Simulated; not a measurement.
SiH₂O and related structures: several calculations on one system

## 1. Relaxation

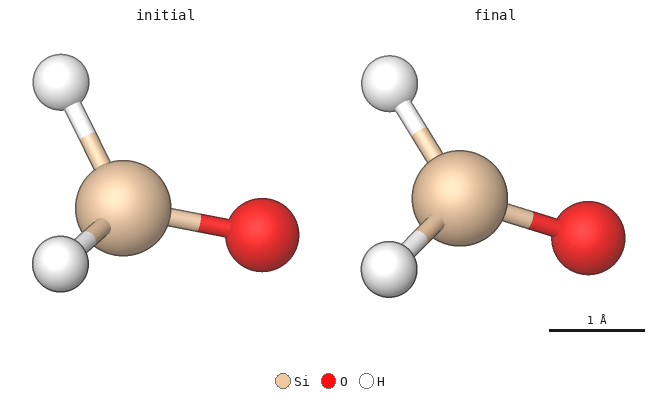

The structure of SiH2O before (left) and after (right) a relaxation, at one scale.

A ball-and-stick model, seen from a free direction.

It is one of the separated products of a reaction.

All numbers below come from RKS PBE0-D4/def2-TZVP. Settings: force threshold 0.005 eV/Å; at most 200 steps.

Describe what moved and what it gained.

The Si atom moves most after the best rigid fit: 0.18 Å. Largest moves by element: Si 0.18 Å, O 0.07 Å, H 0.07 Å. Some distances before and after: O–Si 1.535 → 1.516 Å, H–Si 1.500 → 1.486 Å. Among the angles between lasting bonds that change: H–Si–H 106.9° → 111.9°. After 5 geometry steps the energy has fallen by 5.25 kcal/mol. Largest force component: 1.5 eV/Å at the start, 0.0013 eV/Å at the end.

## 2. Relaxation

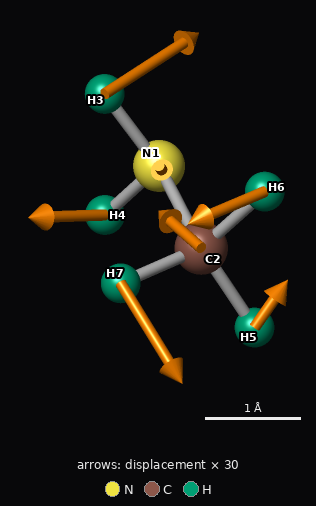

This is a relaxation of CH$_{5}$N. The starting structure is drawn; orange arrows show the displacements, 30 times their true length. The two geometries are superimposed by the best rigid fit.

Style: ball-and-stick. Shown from a free direction.

It is one of the separated products of a reaction.

All numbers below come from RKS PBE0-D4/def2-TZVP.

Input file:
```yaml
crystal:
  periodic: [false, false, false]
  atoms:
    - {symbol: N, position_ang: [0.265135, -0.552807, 0.340747]}
    - {symbol: C, position_ang: [0.880253, -0.303907, -0.979140]}
    - {symbol: H, position_ang: [0.964622, -0.436049, 1.070166]}
    - {symbol: H, position_ang: [-0.089772, -1.503219, 0.410957]}
    - {symbol: H, position_ang: [0.133537, -0.490920, -1.749974]}
    - {symbol: H, position_ang: [1.158465, 0.748833, -1.011650]}
    - {symbol: H, position_ang: [1.746901, -0.945580, -1.140563]}
basis:
  gaussian: {orbitals: def2-TZVP}
hamiltonian: {xc: pbe0, dispersion: d4}
relax: {f_tol: 0.005, max_steps: 200}
```

### Which element moves most?

Hydrogen: up to 0.050 Å, against 0.029 Å for carbon.

### What happened in the run?

H3 moves most after the best rigid fit: 0.050 Å. Largest moves by element: H 0.050 Å, C 0.029 Å, N 0.010 Å. Some distances before and after: N1–C2 1.477 → 1.453 Å, C2–H7 1.090 → 1.100 Å, N1–H3 1.017 → 1.012 Å. Among the angles between lasting bonds that change: N1–C2–H7 111.4° → 115.4°, H6–C2–H7 111.2° → 107.7°, N1–C2–H6 107.2° → 109.4°. Over 4 geometry steps the energy falls by 0.031 eV. The largest force component goes from 1.1 to 0.0028 eV/Å. The run took of the order of 10 core-seconds on a shared host.

## 3. Reaction

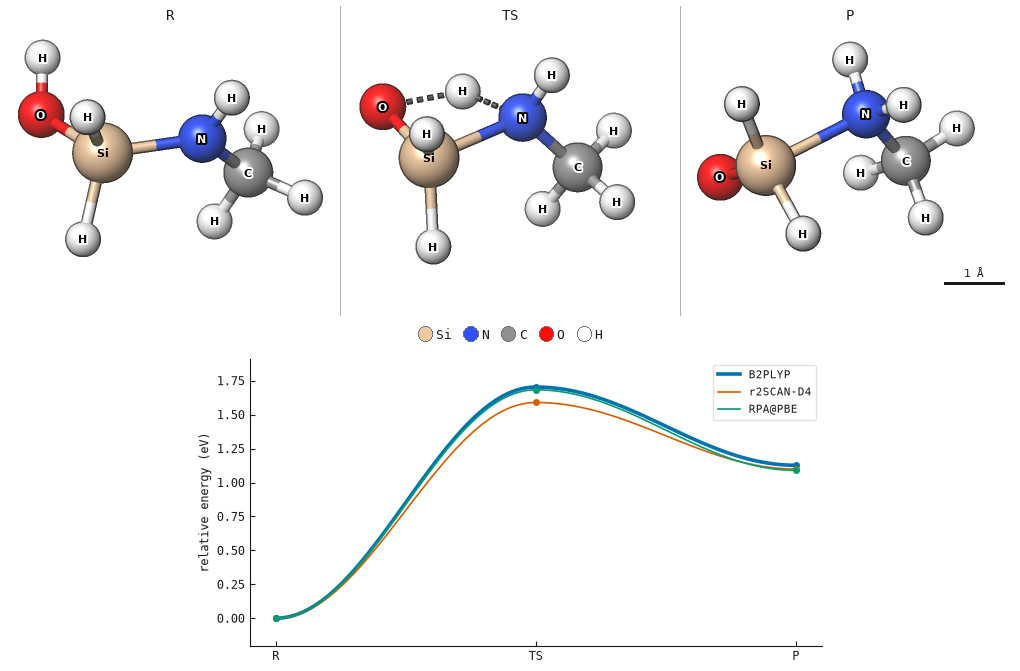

A reaction step of CH₇NOSi, with its energy diagram. A ball-and-stick model, seen at a tilt. Dashed sticks mark bonds that form or break.

Stationary points at PBE0-D4/def2-TZVP, single-point energies with B2PLYP, r2SCAN-D4, RPA@PBE (def2-TZVPP where no basis is named). The energies are electronic, without zero-point or thermal terms, and both ends are the minima reached downhill from the saddle, with any fragments still in contact.

> Describe the step and its energetics.

From R over the saddle to P, a bond forms: H–N (3.15 → 1.23 → 1.02 Å). A bond breaks: H–O (0.96 → 1.38 → 2.96 Å). Bonds that stay but change much: N–Si (1.70 → 1.86 → 1.95 Å). The saddle has one imaginary mode, 1379i cm⁻¹. With B2PLYP the barrier is 1.70 eV from R and 0.58 eV from P, and P lies 1.13 eV above R.

| level | barrier from R (eV) | barrier from P (eV) | P less R (eV) |
| --- | --- | --- | --- |
| B2PLYP | 1.70 | 0.58 | 1.13 |
| r2SCAN-D4 | 1.59 | 0.49 | 1.10 |
| RPA@PBE | 1.68 | 0.59 | 1.09 |

## 4. Reaction

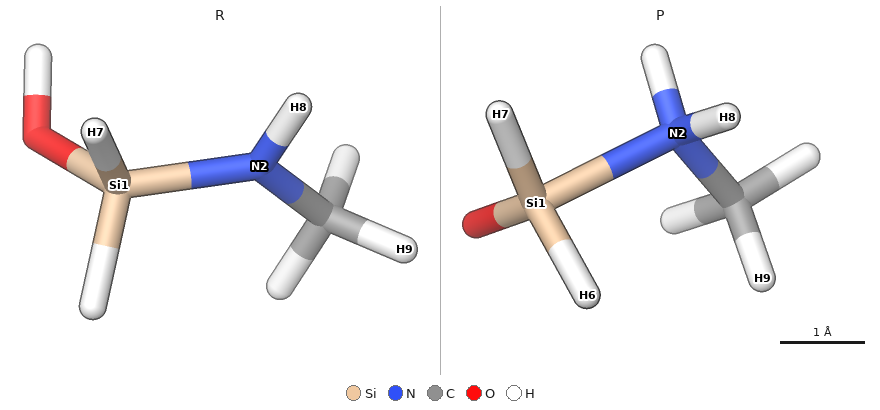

Reactant (R) and product (P) of one elementary step of CH$_{7}$NOSi. A stick model, seen at a tilt.

Stationary points at PBE0-D4/def2-TZVP, single-point energies with CCSD(T)/CBS, RPA@PBE, CCSD(T), B3LYP-D4 (def2-TZVPP where no basis is named). The energies are electronic, without zero-point or thermal terms, and both ends are the minima reached downhill from the saddle, with any fragments still in contact. CCSD(T)/CBS stands for a frozen-core estimate: MP2 correlation extrapolated from def2-TZVPP and def2-QZVPP, CCSD(T) minus MP2 from the smaller set.

R:
```xyz
11

Si   -0.8744    0.5633    0.6934
N    -0.0613   -0.7523   -0.0202
C     0.7361   -0.6991   -1.2250
O     0.0753    1.7627    1.3132
H     0.6741    1.5252    2.0226
H    -1.6622    1.2899   -0.3291
H    -1.7154   -0.0471    1.7581
H    -0.0086   -1.6248    0.4782
H     0.5013   -1.5285   -1.8996
H     0.5207    0.2264   -1.7647
H     1.8145   -0.7155   -1.0270
```

P:
```xyz
11

Si   -1.0925    0.8409    0.6734
N     0.2484   -0.5466    0.3627
C     0.8905   -0.3520   -0.9534
O    -0.3461    2.1585    0.4243
H     0.9376   -0.4199    1.1002
H    -2.1117    0.2963   -0.2836
H    -1.4902    0.3806    2.0440
H    -0.1263   -1.4873    0.4568
H     0.1534   -0.5493   -1.7309
H     1.1900    0.6936   -1.0144
H     1.7470   -1.0150   -1.0791
```

What is the transition state like, and how high is the barrier?

Answer. From R over the saddle to P, a bond forms: N2–H5 (3.15 → 1.23 → 1.02 Å). A bond breaks: O4–H5 (0.96 → 1.38 → 2.96 Å). Bonds that stay but change much: Si1–N2 (1.70 → 1.86 → 1.95 Å). The saddle has one imaginary mode, 1379i cm⁻¹. With CCSD(T)/CBS the barrier is 40.0 kcal/mol from R and 13.6 kcal/mol from P, and P lies 26.3 kcal/mol above R.

```
      level  barrier from R (kcal/mol)  barrier from P (kcal/mol)  P less R (kcal/mol)
CCSD(T)/CBS                       40.0                       13.6                 26.3
    RPA@PBE                       38.8                       13.7                 25.1
    CCSD(T)                       39.9                       13.6                 26.3
   B3LYP-D4                       39.2                       13.1                 26.1
```

Against CCSD(T)/CBS, CCSD(T) comes closest on the barrier from R (−0.1 kcal/mol) and RPA@PBE misses most (−1.2 kcal/mol).

Saddle geometry:

```xyz
11

Si   -1.0777    0.7164    0.7798
N     0.3148   -0.4142    0.2980
C     0.7667   -0.5548   -1.0835
O     0.0241    1.6286    1.4593
H     0.7207    0.5610    0.9342
H    -1.7522    1.1400   -0.4785
H    -2.0393   -0.0593    1.6111
H     0.3865   -1.2834    0.8147
H     0.1321   -1.2415   -1.6479
H     0.7278    0.4221   -1.5674
H     1.7966   -0.9148   -1.1200
```

The saddle point in the same view, with dashed sticks for the bonds that form or break:

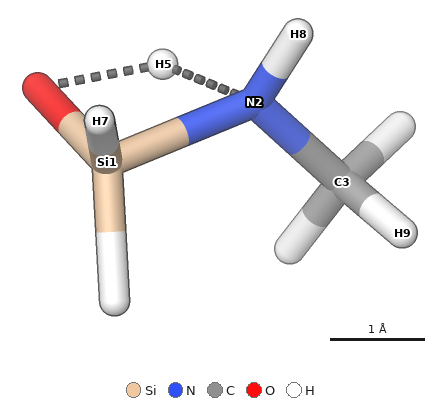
